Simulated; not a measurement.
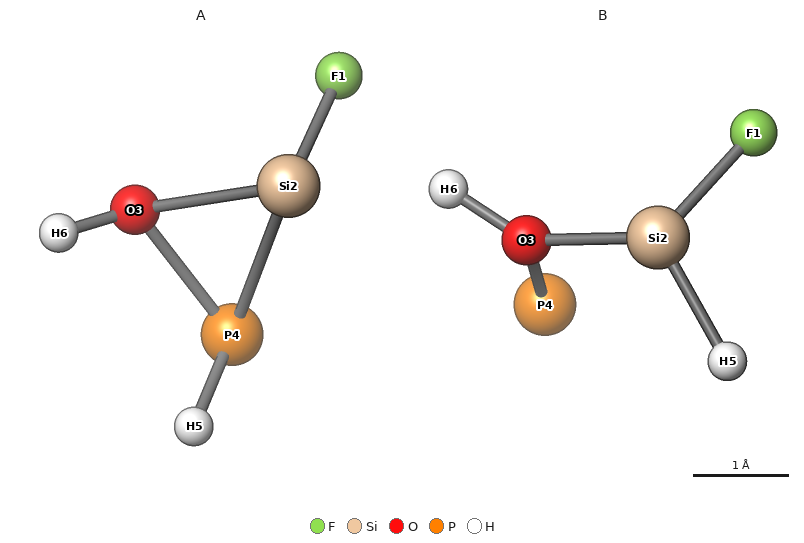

Two geometries of SiPH2OF, drawn at one scale. One is the start of a relaxation, the other its converged end. Style: ball-and-stick. Shown from a free direction.

These are results of an electronic-structure code, RHF/def2-mTZVP, not measurements. Settings: no spin polarisation; force threshold 0.02 eV/Å; at most 50 steps.

Which one is relaxed?

Structure A is the relaxed one. The run was meant to prepare an end point of a later path (hydrogen shift) calculation, from a guessed geometry; whether the relaxed structure still is that end point isn't judged here. After 31 geometry steps the energy has fallen by 5.310 eV. Largest force component: 7.3 eV/Å at the start, 0.0052 eV/Å at the end. The atom that moves furthest after the best rigid fit is H5 (1.72 Å). Largest moves by element: H 1.72 Å, P 1.20 Å, F 0.68 Å, Si 0.65 Å, O 0.36 Å. Some distances before and after: P4–H5 3.118 → 1.411 Å, Si2–H5 1.499 → 2.808 Å, Si2–O3 1.582 → 1.895 Å, Si2–P4 2.640 → 2.340 Å. New bonds form: P4–H5 (3.12 → 1.41 Å). Bonds break: Si2–H5 (1.50 → 2.81 Å). Bond angles that change, for instance: Si2–O3–P4 110.0° → 78.6°, Si2–O3–H6 140.4° → 121.6°, F1–Si2–O3 112.0° → 94.2°.

Timing: the run behind this (6 atoms in its input) took 32 s on 2 threads of Intel Xeon Platinum 8488C (Sapphire Rapids), with a peak memory of 0.22 GiB. The command was `dft run input.yaml --threads 2 --pin off --max-ram 3072MiB --backend cpu --events-out ev --progress --plain --runs-dir out`. The host was shared, so the time is rough. The program was a development build.
